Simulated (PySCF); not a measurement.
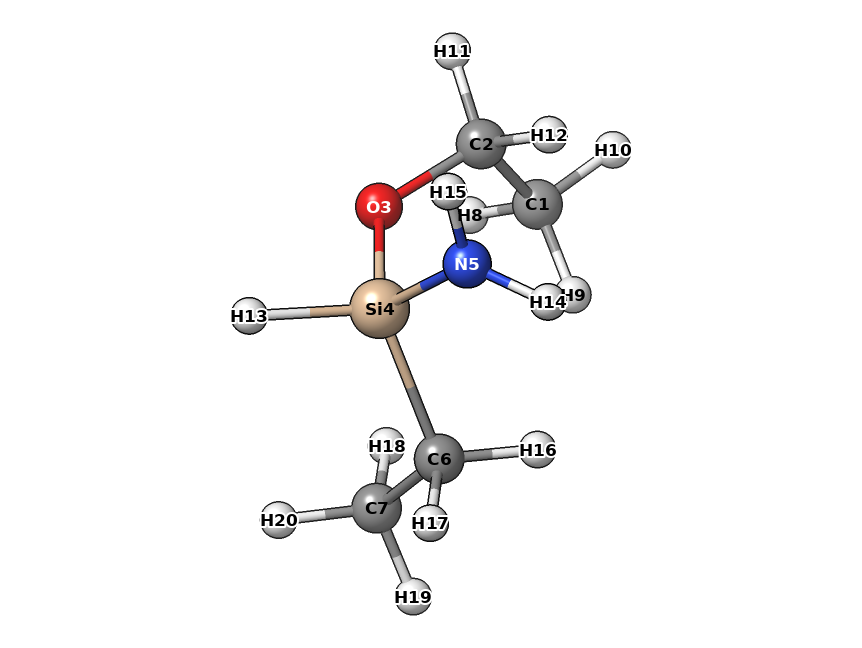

The computed structure is the end point of a PBE0-D3(BJ)/def2-SVP optimisation. No frequency run is at hand to confirm it as a minimum. Method: B3LYP/pcJ-1 indirect spin-spin coupling, non-relativistic, gas phase (PySCF 2.14.0). Isotopes: 13C, 1H, 15N, 17O, 29Si.

Give the spin–spin coupling constants of these pairs, with the number of bonds between them: Si4/N5, Si4/H13, N5/H15, C2/Si4, Si4/H15, Si4/H16, N5/C6, Si4/H20, Si4/H12.

```tsv
pair	bonds apart	J (Hz)
Si4, N5	1	18.9
Si4, H13	1	−264.8
N5, H15	1	−84.7
C2, Si4	2	2.6
Si4, H15	2	−3.4
Si4, H16	2	8.9
N5, C6	2	−4.0
Si4, H20	3	−4.3
Si4, H12	3	−5.8
```

The B3LYP/pcJ-1 indirect spin-spin coupling run behind this (20 atoms in its input) took 1.8 min of wall time on one thread of Arm Neoverse V2, with a peak memory of 1.6 GiB. The host was shared with other jobs.
